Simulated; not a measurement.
## Electronic structure of LaSb in real space

```
La Sb
1.0
     3.01932   -3.01932    0.00000
     3.01932    3.01932    0.00000
     0.00000    0.00000    7.24395
La Sb
2 2
Direct
  0.50000 0.50000 0.00000
  0.00000 0.00000 0.50000
  0.00000 0.00000 0.00000
  0.50000 0.50000 0.50000
```

Space group I4/mmm; a generated structure, not necessarily the stable one; built by placing these elements on a known structure type; computed pressure about 8 GPa in this cell.

These are results of DFT PBE, scalar-relativistic, plane waves, PAW, not measurements.

In a PAW calculation such maps are meaningful between the atoms, not at the nuclei.

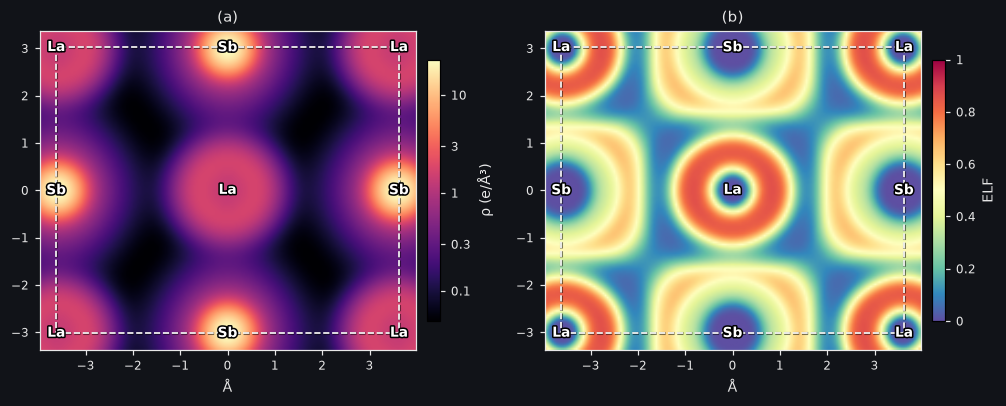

Figure 1. (a) valence electron density; (b) ELF on the (110) plane of the conventional cell.

### Interpret the plot.

The section cuts through La and Sb sites.
La–Sb (3.02 Å): ρ at the midpoint is about 0.29 e/Å³; the ELF peaks at about 0.55 in the valence shell of Sb, 1.2 Å from its nucleus, and drops to about 0.30 between the two atoms (no localised pair shows between them).
Between the atoms the lowest density in this plane is 0.05 e/Å³.
The features right at La lie inside the PAW spheres, where the map follows smoothed inner orbitals and isn't to be read closely.

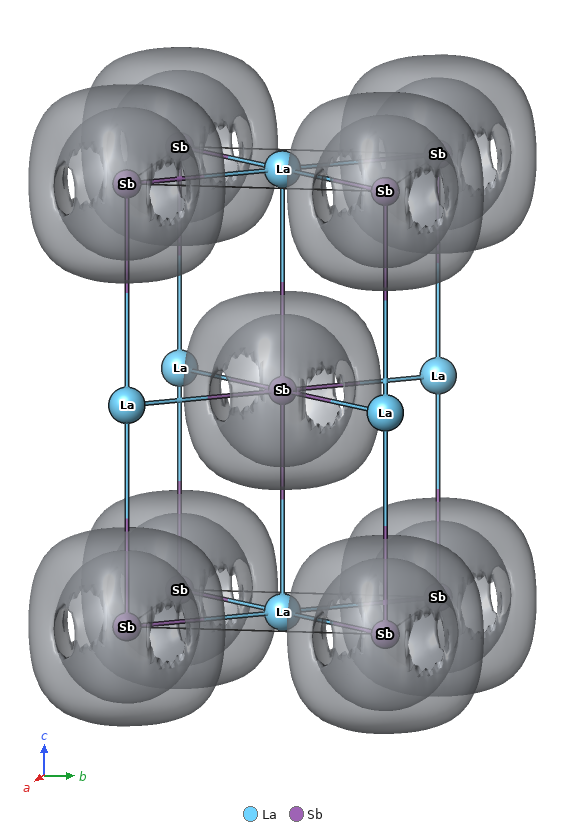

Figure 2. Isosurface of the ELF at 0.55 (grey), seen slightly off an axis. Core shells and regions of very low density are left out. Sticks mark near contacts.

### Identify the bonds, lone pairs and shells in this picture.

The ELF exceeds this value in two regions wrapped around Sb (the valence shell of each), counted in one cell of 4 atoms. Regions shared between cells count once.

### Does the calculation give a band gap?

It is gapless in this calculation (a metal or semimetal).

Time and hardware: the PBE single point behind this (2 atoms in its input) took 10 s (wall time) on 2 threads of Arm Neoverse V1, with a peak memory of 0.53 GiB. Command: `dft run input.yaml --threads 2 --pin off --max-ram 5120MiB --backend cpu --events-out ev --progress --plain --runs-dir out`. The host was shared, so the time is rough. The program was a development build.
